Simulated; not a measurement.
# The WSi2P4 monolayer between two gates

How does the WSi2P4 monolayer take up charge from its gate?

Calculated with an electronic-structure code; plane-wave DFT, PBE-D3(BJ), built-in PAW.

### 1. Starting point

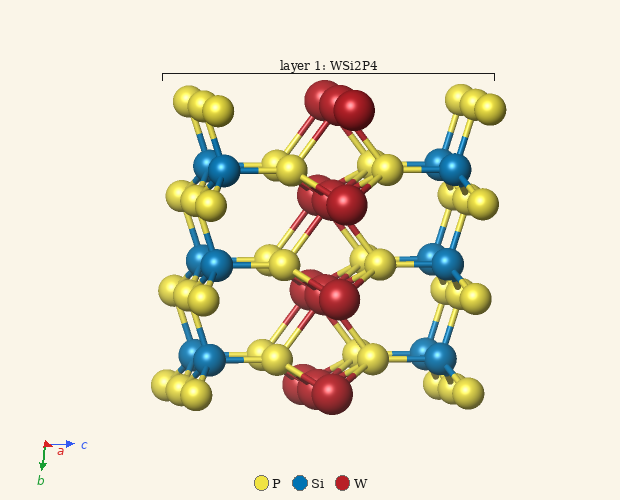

The starting structure, seen from the side, with the c axis across the page (phosphorus yellow, silicon blue, tungsten red). 2×3×1 cells are drawn. Bonds to atoms that aren't drawn are left out. Some periodic images of atoms are drawn too.

The cell holds 7 atoms: 4 P, 2 Si and 1 W. Cell: a = 3.480 Å, b = 3.480 Å, c = 48.011 Å, α = 90.0°, β = 90.0°, γ = 120.0°. Vacuum lies along c.

### 2. Relaxation

The starting cell is a guess, so the in-plane lattice and the atoms are relaxed first, with the slab cut off from its images along the normal.

The input, input.yaml:

```yaml
crystal:
  lattice:
    - [3.48, 0.0, 0.0]
    - [-1.74, 3.0137684052, 0.0]
    - [0.0, 0.0, 48.0110506883]
  atoms:
    - { symbol: P, position: [0.0, 0.0, 0.4113636281] }
    - { symbol: Si, position: [0.3333333333, 0.6666666667, 0.4247863241] }
    - { symbol: P, position: [0.3333333333, 0.6666666667, 0.4687345395] }
    - { symbol: W, position: [0.0, 0.0, 0.5] }
    - { symbol: P, position: [0.3333333333, 0.6666666667, 0.5312654605] }
    - { symbol: Si, position: [0.3333333333, 0.6666666667, 0.5752136759] }
    - { symbol: P, position: [0.0, 0.0, 0.5886363719] }
  periodic: [true, true, false]
kpoints:
  mp_grid: { grid: [12, 12, 1] }
hamiltonian:
  xc: pbe
  dispersion: d3bj
scf:
  occupations: { method: fermi_dirac, width: 0.05 }
  convergence: { dr2_threshold: 1.0e-09 }
relax:
  f_tol: 0.004
  max_steps: 90
  cell: {}
output:
  write_potential: true
  write_density: true
  volumetric_format: npy
```

On the command line:

```sh
$ dft run input.yaml --threads 4 --pin off --max-ram 12288MiB --backend cpu --events-out ev --progress --plain --runs-dir out
```

Numbers of over 12 decimals in the logs are rounded to 6 here.

The log of the run:

```text
Warning: relax.cell: scf.convergence.dr2_threshold = 1e-9 eV is looser than the 2.04284727656e-10 eV advised for a relaxation that steers and ends on the stress (1e-10 eV for each atom of the cell: 7, times the square of relax.cell.stress_2d_tol = 0.05 N/m over 18.5 Å (the atoms' height at the walk's start and 5 Å past either face), 2.701e-2 GPa, over a crystal's default 0.05). What an SCF threshold leaves in a stress goes as its square root, and in the free energy as the threshold itself, and one threshold admits the most on a small cell: [figures from the program's tests cut] Set scf.convergence.dr2_threshold to 2.04284727656e-10 eV or tighter. [rest of the remark cut]
Engine: dft, aarch64-unknown-linux-gnu
Pseudopotentials: kind: paw
Pseudopotential: P, paw, valence charge 5, recommended cutoff 420 eV (normal), P.paw
Pseudopotential: Si, paw, valence charge 4, recommended cutoff 420 eV (normal), Si.paw
Pseudopotential: W, paw, valence charge 14, recommended cutoff 420 eV (normal), W.paw
Functional definition: PBE
  parameter kappa = 0.804
  parameter beta = 0.066725
  exchange = pbe_x(kappa = kappa, mu = beta*pi^2/3)
  correlation = pbe_c(beta = beta)
Crystal: 7 atoms, lattice volume = 503.536 Å³
Basis set: ecut = 420 eV, 9839 PW (Γ), exchange–correlation on 48×48×648 points (8 copies of the dense FFT grid, shifted against one another)
Bands: 28, of which v1, the nominal top of the filled ones, is band 21 counted from 1 (20 counted from 0)
Symmetry: 12 space group operations
Space group: P-6m2 (ITA 187), of the structure as read, at distance tolerance 8.0e-5 Å
k-points: 19 of 144 (time reversal used)
Non-local potential: P, projectors of the file, l = 0: 2, l = 1: 2, l = 2: 2
Non-local potential: Si, projectors of the file, l = 0: 2, l = 1: 2, l = 2: 2
Non-local potential: W, projectors of the file, l = 0: 3, l = 1: 2, l = 2: 2, l = 3: 1
PAW form: soft (Blöchl's): semilocal exchange-correlation on the pseudo side does not see the compensation charge
PAW one-centre angular grid: P, 110 points (default); XC on 64 Gauss nodes
PAW one-centre angular grid: Si, 110 points (default); XC on 64 Gauss nodes
PAW one-centre angular grid: W, 590 points (default); XC on 64 Gauss nodes
Initial density: superposition of atomic densities (neutral atoms: chi_scale 0, normalization atom), corrected by the library's trained network
Initial wavefunctions: pseudopotential atomic-orbital guess
Functional: x = pbe(κ = 0.804, μ = 0.219515), c = pbe(β = 0.066725)
SCF iter   1: F=—  HF=-14681.806924 eV  |F-HF|=—  |Δ(HF+E_count)|=         —  Δρ=3.88e-3  dr2=9.94e-1  ethr=1.77e-3  ⟨swp⟩=16.8  Hψ=5118  notcnv=0
preconditioner: auto → Resta (q_TF=auto, 1.803 Å⁻¹)  ε∞=2.4  [insulator: Δε(μ)=0.542 eV  Ē_g=8.279 eV  σ=0.050 eV  W_gap=0.99  n_scr=26 (ndim 8)  ℏωp=9.6 eV  f_vac=0.733  D(μ)=0.01/eV (n_scr^D=0)  ε∞_Penn≈2.4  vacuum switching on, ρ_ref=5.0e-3 e/Å³]
SCF iter   2: F=—  HF=-14681.978854 eV  |F-HF|=—  |Δ(HF+E_count)|=   1.72e-1  Δρ=8.73e-3  dr2=4.03e0  ethr=1.77e-3  ⟨swp⟩=4.8  Hψ=1143  notcnv=0  defer=29  recentre
preconditioner: auto → LDOS  [metal: Δε(μ)=0.083 eV  Ē_g=8.333 eV  σ=0.050 eV  W_gap=0.37  n_scr=26 (ndim 8)  ℏωp=9.6 eV  f_vac=0.733  D(μ)=1.76/eV (n_scr^D=12)  β→1.0]
SCF iter   3: F=—  HF=-14681.717858 eV  |F-HF|=—  |Δ(HF+E_count)|=   2.61e-1  Δρ=1.55e-3  dr2=1.62e-1  ethr=1.77e-3  ⟨swp⟩=3.9  Hψ=990  notcnv=0  defer=23
SCF iter   4: F=—  HF=-14681.703472 eV  |F-HF|=—  |Δ(HF+E_count)|=   1.44e-2  Δρ=4.88e-4  dr2=8.02e-3  ethr=3.85e-4  ⟨swp⟩=3.2  Hψ=861  notcnv=0  defer=32
SCF iter   5: F=—  HF=-14681.704221 eV  |F-HF|=—  |Δ(HF+E_count)|=   7.49e-4  Δρ=1.81e-4  dr2=4.46e-4  ethr=1.91e-5  ⟨swp⟩=3.3  Hψ=1079  notcnv=0  defer=32
SCF iter   6: F=—  HF=-14681.704278 eV  |F-HF|=—  |Δ(HF+E_count)|=   5.71e-5  Δρ=1.14e-4  dr2=3.65e-4  ethr=1.06e-6  ⟨swp⟩=3.1  Hψ=1175  notcnv=0  defer=32
SCF iter   7: F=—  HF=-14681.704225 eV  |F-HF|=—  |Δ(HF+E_count)|=   5.28e-5  Δρ=5.41e-5  dr2=5.27e-5  ethr=8.68e-7  ⟨swp⟩=2.8  Hψ=786  notcnv=0  defer=32
SCF iter   8: F=—  HF=-14681.704152 eV  |F-HF|=—  |Δ(HF+E_count)|=   7.29e-5  Δρ=2.25e-5  dr2=4.84e-6  ethr=1.25e-7  ⟨swp⟩=3.1  Hψ=1081  notcnv=0  defer=32
SCF iter   9: F=—  HF=-14681.704151 eV  |F-HF|=—  |Δ(HF+E_count)|=   1.69e-6  Δρ=6.24e-6  dr2=6.12e-7  ethr=1.15e-8  ⟨swp⟩=3.3  Hψ=1131  notcnv=0  defer=32
SCF iter  10: F=—  HF=-14681.704276 eV  |F-HF|=—  |Δ(HF+E_count)|=   1.25e-4  Δρ=2.38e-6  dr2=1.07e-7  ethr=1.46e-9  ⟨swp⟩=3.5  Hψ=1116  notcnv=0  defer=32
SCF iter  11: F=—  HF=-14681.704276 eV  |F-HF|=—  |Δ(HF+E_count)|=   1.35e-8  Δρ=6.66e-7  dr2=5.79e-9  ethr=2.55e-10  ⟨swp⟩=3.5  Hψ=1189  notcnv=0  defer=32
SCF iter  12: F=-14681.704276 eV  HF=-14681.704276 eV  |F-HF|=9.64e-11  |Δ(HF+E_count)|=  3.46e-11  Δρ=2.47e-7  dr2=5.82e-10  ethr=2.38e-12  ⟨swp⟩=13.2  Hψ=4781  notcnv=0
SCF 1 converged in 12 iterations: F = -14681.704276 eV  dr2 = 5.82e-10
  greatest PAW one-centre occupation: 1.000 electrons in one spin orbital (limit 2), on the W atom at site 3 (counted from 0), in its partial waves of l = 0
relax step   1: F+E_penalty+E_count = -14681.70427610 eV  Δ(F+E_penalty+E_count) = +0.000e0 eV  max|allowed force component| = 3.516e0 eV/Å  Δτ_max = 0.0000 Å  P = +5.589 N/m  Ω = 503.536 Å³  fix = [c, alpha, beta]  reactions: c +0.000 N/m  (12 SCF iters, accepted)
Crystal: 7 atoms, lattice volume = 500.163 Å³
Basis set: ecut = 420 eV, 9743 PW (Γ), exchange–correlation on 48×48×648 points (8 copies of the dense FFT grid, shifted against one another)
Initial density: handed on by an earlier stage of this run
Initial wavefunctions: those handed on with the density
iter 1 solved again at ethr=1.03e-3 eV; its pass at ethr=3.10e-3 eV (dr2=4.32e-1 eV) is discarded
SCF iter   1: F=—  HF=-14683.341681 eV  |F-HF|=—  |Δ(HF+E_count)|=         —  Δρ=6.61e-3  dr2=4.19e-1  ethr=1.03e-3  ⟨swp⟩=1.7  Hψ=5153  notcnv=0
preconditioner: auto → Resta (q_TF=auto, 1.805 Å⁻¹)  ε∞=2.4  [insulator: Δε(μ)=0.579 eV  Ē_g=8.318 eV  σ=0.050 eV  W_gap=0.99  n_scr=26 (ndim 8)  ℏωp=9.7 eV  f_vac=0.726  D(μ)=0.01/eV (n_scr^D=0)  ε∞_Penn≈2.4  vacuum switching on, ρ_ref=5.0e-3 e/Å³]
SCF iter   2: F=—  HF=-14683.273142 eV  |F-HF|=—  |Δ(HF+E_count)|=   6.85e-2  Δρ=3.45e-3  dr2=1.12e-1  ethr=9.97e-4  ⟨swp⟩=3.8  Hψ=1208  notcnv=0
SCF iter   3: F=—  HF=-14683.256899 eV  |F-HF|=—  |Δ(HF+E_count)|=   1.62e-2  Δρ=1.97e-3  dr2=2.76e-2  ethr=2.67e-4  ⟨swp⟩=4.2  Hψ=1198  notcnv=0  defer=20
SCF iter   4: F=—  HF=-14683.256010 eV  |F-HF|=—  |Δ(HF+E_count)|=   8.88e-4  Δρ=8.84e-4  dr2=2.16e-2  ethr=6.58e-5  ⟨swp⟩=3.8  Hψ=1167  notcnv=0  defer=27
[...]
SCF iter   4: F=—  HF=-14683.528027 eV  |F-HF|=—  |Δ(HF+E_count)|=   2.49e-3  Δρ=8.35e-4  dr2=6.86e-3  ethr=1.01e-4  ⟨swp⟩=2.6  Hψ=865  notcnv=0  defer=32
SCF iter   5: F=—  HF=-14683.527391 eV  |F-HF|=—  |Δ(HF+E_count)|=   6.36e-4  Δρ=3.04e-4  dr2=4.66e-4  ethr=1.63e-5  ⟨swp⟩=3.1  Hψ=847  notcnv=0  defer=32
SCF iter   6: F=—  HF=-14683.527418 eV  |F-HF|=—  |Δ(HF+E_count)|=   2.73e-5  Δρ=1.65e-4  dr2=2.66e-4  ethr=1.11e-6  ⟨swp⟩=3.1  Hψ=1120  notcnv=0  defer=32
SCF iter   7: F=—  HF=-14683.527348 eV  |F-HF|=—  |Δ(HF+E_count)|=   7.05e-5  Δρ=5.81e-5  dr2=3.18e-5  ethr=6.33e-7  ⟨swp⟩=2.8  Hψ=897  notcnv=0  defer=32
SCF iter   8: F=—  HF=-14683.527329 eV  |F-HF|=—  |Δ(HF+E_count)|=   1.88e-5  Δρ=9.81e-6  dr2=5.43e-7  ethr=7.56e-8  ⟨swp⟩=3.1  Hψ=1114  notcnv=0  defer=32
SCF iter   9: F=—  HF=-14683.527455 eV  |F-HF|=—  |Δ(HF+E_count)|=   1.26e-4  Δρ=2.00e-6  dr2=3.51e-8  ethr=1.29e-9  ⟨swp⟩=3.4  Hψ=1286  notcnv=0  defer=32
SCF iter  10: F=-14683.527455 eV  HF=-14683.527455 eV  |F-HF|=4.37e-11  |Δ(HF+E_count)|=   4.31e-9  Δρ=3.01e-7  dr2=6.01e-10  ethr=2.38e-12  ⟨swp⟩=12.5  Hψ=5737  notcnv=0
SCF 3 converged in 10 iterations: F = -14683.527455 eV  dr2 = 6.01e-10
relax step   3: F+E_penalty+E_count = -14683.52745531 eV  Δ(F+E_penalty+E_count) = -2.738e-1 eV  max|allowed force component| = 5.201e-1 eV/Å  Δτ_max = 0.1947 Å  P = -0.660 N/m  Ω = 491.627 Å³  energy of the carried Pulay correction = +5.362e-4 eV  fix = [c, alpha, beta]  reactions: c -0.000 N/m  (10 SCF iters, accepted)
[...]
relax step   4: F+E_penalty+E_count = -14683.56224681 eV  Δ(F+E_penalty+E_count) = -3.479e-2 eV  max|allowed force component| = 1.294e-1 eV/Å  Δτ_max = 0.0765 Å  P = -0.389 N/m  Ω = 487.012 Å³  energy of the carried Pulay correction = +7.475e-4 eV  fix = [c, alpha, beta]  reactions: c -0.000 N/m  (10 SCF iters, accepted)
[...]
relax step   5: F+E_penalty+E_count = -14683.56351669 eV  Δ(F+E_penalty+E_count) = -1.270e-3 eV  max|allowed force component| = 1.533e-2 eV/Å  Δτ_max = 0.0071 Å  P = +0.013 N/m  Ω = 486.255 Å³  energy of the carried Pulay correction = +7.823e-4 eV  fix = [c, alpha, beta]  reactions: c +0.000 N/m  (8 SCF iters, accepted)
[...]
relax step   6: F+E_penalty+E_count = -14683.56352743 eV  Δ(F+E_penalty+E_count) = -1.074e-5 eV  max|allowed force component| = 3.025e-3 eV/Å  Δτ_max = 0.0012 Å  P = +0.008 N/m  Ω = 486.404 Å³  energy of the carried Pulay correction = +7.755e-4 eV  fix = [c, alpha, beta]  reactions: c +0.000 N/m  (7 SCF iters, accepted)
Initial wavefunctions: pseudopotential atomic-orbital guess (no wavefunctions were taken with the density)
iter 1 solved again at ethr=1.50e-7 eV; its pass at ethr=3.10e-3 eV (dr2=6.30e-5 eV) is discarded
SCF iter   1: F=—  HF=-14683.562929 eV  |F-HF|=—  |Δ(HF+E_count)|=         —  Δρ=2.06e-5  dr2=2.74e-7  ethr=1.50e-7  ⟨swp⟩=7.0  Hψ=8017  notcnv=0
SCF iter   2: F=—  HF=-14683.562914 eV  |F-HF|=—  |Δ(HF+E_count)|=   1.53e-5  Δρ=1.06e-5  dr2=7.80e-8  ethr=6.52e-10  ⟨swp⟩=3.8  Hψ=1461  notcnv=0
SCF iter   3: F=—  HF=-14683.562914 eV  |F-HF|=—  |Δ(HF+E_count)|=   1.93e-7  Δρ=2.43e-6  dr2=1.23e-7  ethr=1.86e-10  ⟨swp⟩=2.8  Hψ=1041  notcnv=0
SCF iter   4: F=—  HF=-14683.562914 eV  |F-HF|=—  |Δ(HF+E_count)|=   1.05e-8  Δρ=8.87e-7  dr2=1.17e-8  ethr=1.86e-10  ⟨swp⟩=2.8  Hψ=916  notcnv=0
SCF iter   5: F=-14683.562914 eV  HF=-14683.562914 eV  |F-HF|=4.07e-10  |Δ(HF+E_count)|=  3.89e-10  Δρ=4.13e-7  dr2=4.66e-10  ethr=2.38e-12  ⟨swp⟩=16.0  Hψ=5497  notcnv=0
SCF 7 converged in 5 iterations: F = -14683.562914 eV  dr2 = 4.66e-10
relax step   7: F+E_penalty+E_count = -14683.56291385 eV  Δ(F+E_penalty+E_count) = +6.136e-4 eV  max|allowed force component| = 2.887e-3 eV/Å  Δτ_max = 0.0000 Å  P = -0.003 N/m  Ω = 486.404 Å³  fix = [c, alpha, beta]  reactions: c -0.000 N/m  stress off target by 2.93e-3 N/m on what of the cell is left free  SCF on the basis re-selected at this cell (its energy is not comparable with the rows above)  (5 SCF iters)
basis re-selected at this cell: Δ(F+E_penalty+E_count) = +6.136e-4 eV, ΔP = -0.011 N/m vs the last step (what re-selecting the basis moved, of the pressure what is left beyond the Pulay correction that the steps carried, after the strain that the cell walked since its last selection, with what the two solves' SCF thresholds leave and, on support functions, any second-order correction that the steps lacked; it is no m [...]
WARN: The output density's exchange-correlation potential varies sharply where the density is thin. Do not read a vacuum level from v_tot or v_xc, or from such a field of the output density. On a cell that repeats whose density bears no net charge and no dipole along the vacuum's axis use v_es (v_loc + v_h of the components); under efield.dipole_correction with no amplitude use v_es + v_field, which holds any externa [...]
SCF converged after 5 iterations
Free energy (F): -14683.562914 eV
Harris-Foulkes:  -14683.562914 eV  (|F-HF|=4.07e-10)
Internal energy: -14683.562911 eV  (E = F + TS)
E sigma→0 (E₀):  -14683.562912 eV
Entropy (-TS):   -0.000003 eV (-0.000 meV/atom)
Fermi energy:    -4.778882 eV
--- Per-component energies (eV) ---
  E_band       = -778.215971
  E_kinetic    = 819.789259
  E_local      = -137666.202550  (includes V_loc(G=0)·N_el)
  E_nonlocal   = 188.302145
  E_hartree    = 68309.873052
  E_xc         = -626.223969
  E_vxc        = -579.154997  (∫ρ·V_xc dr)
  E_paw        = -11865.913470  (= ΣΔE_a)
  E_vpaw       = -160.693680  (= ΣTr[D̂ρ^β])
  E_aug_tail   = -0.000030  (compensation charges beyond the density's cutoff)
  E_ewald      = 66159.328933
  E_disp       = -2.516280  (pairwise vdW)
  E_smearing   = -0.000003  (= −TS)
  E_closure    = 0.000000  (closes the sum)
  Σ components = -14683.562914   (vs F -14683.562914, Δ=0.00e0)
--- Forces (eV/Å), atoms counted from 1 ---
  atom   1  P      0.00000000    -0.00000000    -0.00119107
  atom   2  Si     0.00000000     0.00000000    -0.00174828
  atom   3  P      0.00000000    -0.00000000     0.00288701
  atom   4  W      0.00000000    -0.00000000     0.00000000
  atom   5  P      0.00000000    -0.00000000    -0.00288701
  atom   6  Si     0.00000000     0.00000000     0.00174828
  atom   7  P     -0.00000000    -0.00000000     0.00119107
  max |Σ_I F_I| component: 1.32e-15 eV/Å
--- 2D stress c σ (N/m, compression-positive) ---
       -0.002926       0.000000       0.000000
       -0.000000      -0.002926       0.000000
        0.000000       0.000000      -0.000000
  P = ½ c Tr σ = -0.0029 N/m
--- Band table (eV; the first three rows and the last of 19) ---
  k-point 0: bands = [... 17 lower, -6.0785, -5.9972, -5.9972, -5.5861, -2.5094, -2.5094, -2.2439, -2.2439, ... 3 higher]
  k-point 1: bands = [... 17 lower, -6.2837, -6.2388, -6.1861, -5.5725, -2.7246, -2.5704, -2.2933, -2.1834, ... 3 higher]
  k-point 2: bands = [... 17 lower, -6.7246, -6.6026, -6.3913, -5.7409, -3.1288, -3.0432, -2.3082, -2.0303, ... 3 higher]
  k-point 18: bands = [... 17 lower, -8.1866, -7.0107, -6.2853, -5.2456, -4.3094, -3.7538, -3.5870, -2.8241, ... 3 higher]
  the weakly bound empty levels are not read free of the cell's end (no_gap_told)
--- Relaxed structure (6 steps of the walk, 6 accepted, 1 SCFs on fresh bases) ---
  F+E_penalty+E_count = -14683.56291385 eV   max|allowed force component| = 2.887e-3 eV/Å   (the final SCF, on the basis selected at the relaxed cell)
  cell:  # Å, volume = 486.4043 Å³
    - [3.420289, 0, 0]
    - [-1.710144, 2.962057, 0]
    - [0, 0, 48.0110506883]
  atoms:
    - { symbol: P, position: [1.3012525004490134e-17, -5.135725556199063e-17, 0.401810] }
    - { symbol: Si, position: [0.333333, 0.666667, 0.423498] }
    - { symbol: P, position: [0.333333, 0.666667, 0.470098] }
    - { symbol: W, position: [1.0573552618554932e-17, -5.135725556199063e-17, 0.500000] }
    - { symbol: P, position: [0.333333, 0.666667, 0.529902] }
    - { symbol: Si, position: [0.333333, 0.666667, 0.576502] }
    - { symbol: P, position: [8.134580232619902e-18, -5.135725556199063e-17, 0.598190] }
```

The job ended after 50 s (4 threads of Arm Neoverse V2, shared host; peak memory 0.85 GiB).

Step by step:

| step | energy less that of the first step (eV) | largest force component (eV/Å) | volume (Å³) |
| --- | --- | --- | --- |
| 1 | 0.0000 | 3.5160 | 503.54 |
| 2 | -1.5494 | 1.4354 | 500.16 |
| 3 | -1.8232 | 0.5201 | 491.63 |
| 4 | -1.8580 | 0.1294 | 487.01 |
| 5 | -1.8592 | 0.0153 | 486.25 |
| 6 | -1.8593 | 0.0030 | 486.40 |
| 7* | -1.8586 | 0.0029 | 486.40 |

Relaxation steps marked * repeat the geometry before them on a plane-wave basis chosen anew for their cell, so energy and pressure can jump there.

The run keeps the 12 symmetry operations that it works with, so distortions that break them were not tested.

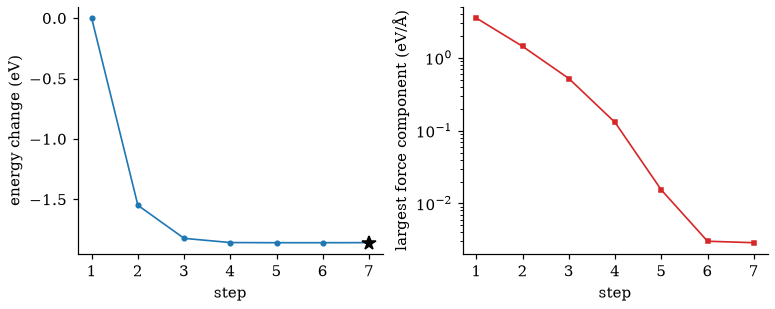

Energy and largest force along the relaxation. Stars mark steps on a basis chosen anew.

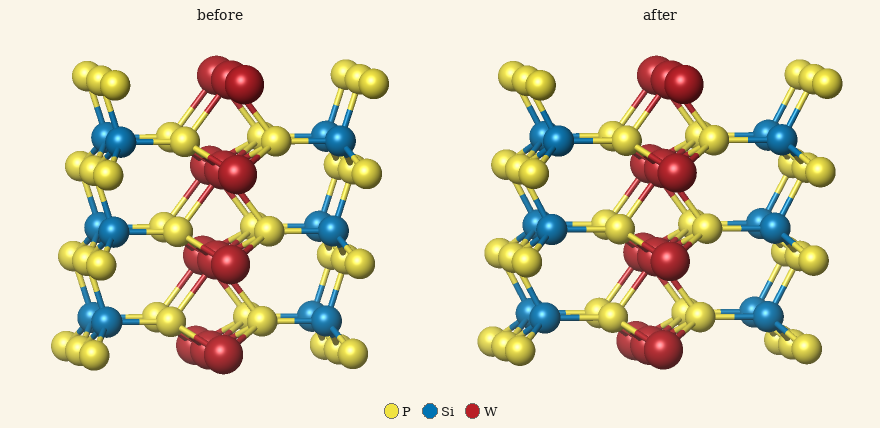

The structure before and after the relaxation, drawn at the same scale. Bonds to atoms that aren't drawn are left out.

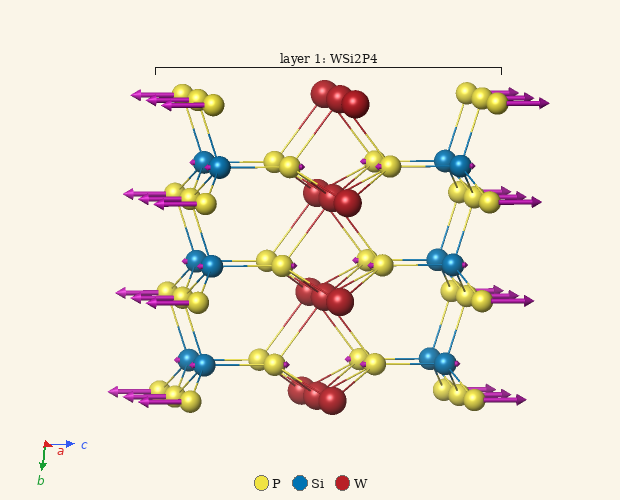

Displacements in the relaxation, exaggerated, measured against the changing cell; the longest in the cell stands for 0.46 Å. Bonds to atoms that aren't drawn are left out. 2×3×1 cells are drawn. Some periodic images of atoms are drawn too.

| cell as run | before | after | change |
| --- | --- | --- | --- |
| a (Å) | 3.480 | 3.420 | -1.7 % |
| b (Å) | 3.480 | 3.420 | -1.7 % |

The atoms that moved most (Å, along periodic axes as changes of fractional coordinates times the final cell, across vacuum about the mean position):

| atom | dx | dy | dz | length |
| --- | --- | --- | --- | --- |
| P1 | 0.000 | 0.000 | -0.459 | 0.459 |
| P7 | 0.000 | 0.000 | 0.459 | 0.459 |
| P3 | 0.000 | 0.000 | 0.065 | 0.065 |
| P5 | 0.000 | 0.000 | -0.065 | 0.065 |
| Si2 | 0.000 | 0.000 | -0.062 | 0.062 |
| Si6 | 0.000 | 0.000 | 0.062 | 0.062 |

The lattice constant a goes from 3.480 to 3.420 Å.

[end of part 1 of 3]

[Logs are printed without paths, hosts, clocks, repeated set-up lines and the standing remarks that a program may print on its own settings, such as how far it seeks lower states.]

[Hosts, paths, dates, database ids (printed as entryN), source tags and the programs' standing remarks are cut or masked in the printed files.]

[Maps of the electrostatic potential energy from the program leave out the sawtooth potential of an applied field or a dipole correction, so their vacuum need not be flat; planar profiles and work functions include it.]
